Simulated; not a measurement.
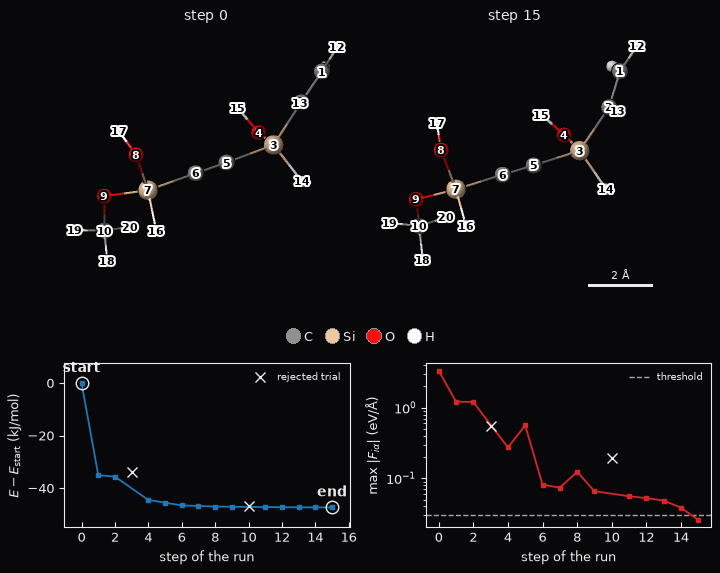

First and last geometry of a relaxation of C$_{5}$H$_{10}$O$_{3}$Si$_{2}$ (coarse preliminary run), with the history of the run. A ball-and-stick model, seen from a free direction.

The start comes from a force field.

Method: RKS PBE-D4/def2-SVP. (force threshold 0.03 eV/Å; at most 200 steps)

Question: Read the history and describe the run.

Answer: It converged. An H atom moves most after the best rigid fit: 0.64 Å. Largest moves by element: H 0.64 Å, C 0.32 Å, Si 0.20 Å, O 0.17 Å. Some distances before and after: C–H 1.028 → 1.104 Å, C–Si 1.812 → 1.874 Å, H–O 1.034 → 0.973 Å, C–H 1.083 → 1.114 Å. Among the angles between lasting bonds that change: Si–O–C 116.4° → 125.3°, C–C–H 115.2° → 122.4°, C–Si–O 113.5° → 107.3°. Among other motions, groups turn about O–Si by about 30°. After 13 accepted moves (15 points after the start) the energy has fallen by 47.3 kJ/mol. The largest force component goes from 3.4 to 0.026 eV/Å. The line search rejected the trial steps at points 3, 10 of the run, counted from 0.

```csv
step,"E − E(0), kJ/mol","largest force component, eV/Å",note
0,0.00,3.3520,
1,-35.04,1.2190,
2,-35.60,1.2060,
3,-33.74,0.5468,rejected
4,-44.47,0.2745,
5,-45.51,0.5611,
6,-46.54,0.0813,
7,-46.76,0.0739,
8,-46.97,0.1240,
9,-47.07,0.0658,
10,-46.77,0.1923,rejected
11,-47.17,0.0558,
12,-47.23,0.0525,
13,-47.26,0.0485,
14,-47.28,0.0385,
15,-47.31,0.0259,
```

The run behind this (20 atoms in its input) took 2.3 min (wall time) on one NVIDIA H100 GPU, with 4 threads (processor not recorded). The GPU was shared, so the time is rough. The program was a development build.
